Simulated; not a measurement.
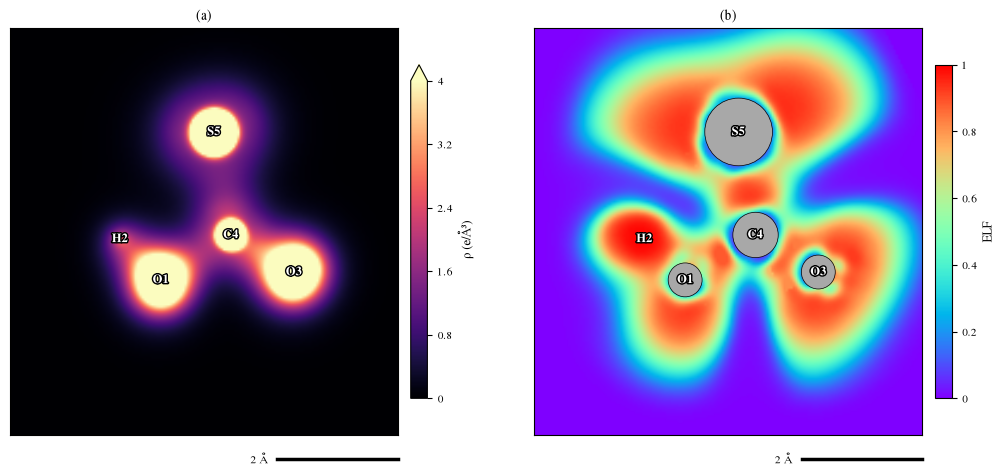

Figure. CHO$_{2}$S (charge −1). (a) electron density; (b) electron localisation function on the molecular plane. Grey discs cover the atomic cores in the ELF map.

Geometry: PBE0-D4/def2-TZVP.

The calculation used an electronic-structure code, RKS PBE0-D4/def2-TZVPPD.

Input file:

```
crystal:
  periodic: [false, false, false]
  atoms:
    - {symbol: O, position_ang: [0.379309, 0.100624, -1.001861]}
    - {symbol: H, position_ang: [-0.513728, -0.108632, -1.307307]}
    - {symbol: O, position_ang: [1.243519, 0.285115, 1.030166]}
    - {symbol: C, position_ang: [0.249137, 0.055345, 0.378088]}
    - {symbol: S, position_ang: [-1.358236, -0.332451, 0.900914]}
basis:
  gaussian: {orbitals: "def2-TZVPPD.json"}
total_charge: -1
hamiltonian: {xc: pbe0, dispersion: d4}
output: {orbitals: {seedname: orbitals}}
```

Run with:

```sh
dft run in.yaml --threads 2 --pin off --events-out ev --progress --plain --max-ram 5222MiB
```

> What do the fields say about this system?

Atoms in the plane: O, H, C and S. C–O (1.21 Å): ρ is about 3.4 e/Å³ halfway; the ELF peaks at about 0.85 between the atoms: a multiple bond. C–S (1.73 Å): ρ at the midpoint is about 1.4 e/Å³; the ELF peaks at about 0.90 between the atoms (a covalent bond). O–H (0.97 Å): ρ at the midpoint is about 3.9 e/Å³; the ELF climbs to about 1 towards the hydrogen, as it does in any bond to H: a covalent bond by its length. C–O (1.39 Å): ρ at the midpoint is about 2.2 e/Å³, with its minimum of 1.9 e/Å³ about 0.5 Å from C; the ELF peaks at about 0.90 between the atoms (a shared but strongly polarised pair). The ELF also peaks beside O1, O3 and S5, away from the bonds: lone-pair regions.

The PBE0-D4/def2-TZVPPD run behind this (5 atoms in its input) took 2.7 s on 2 threads of Arm Neoverse V1. The host was shared, and the program was a development build.
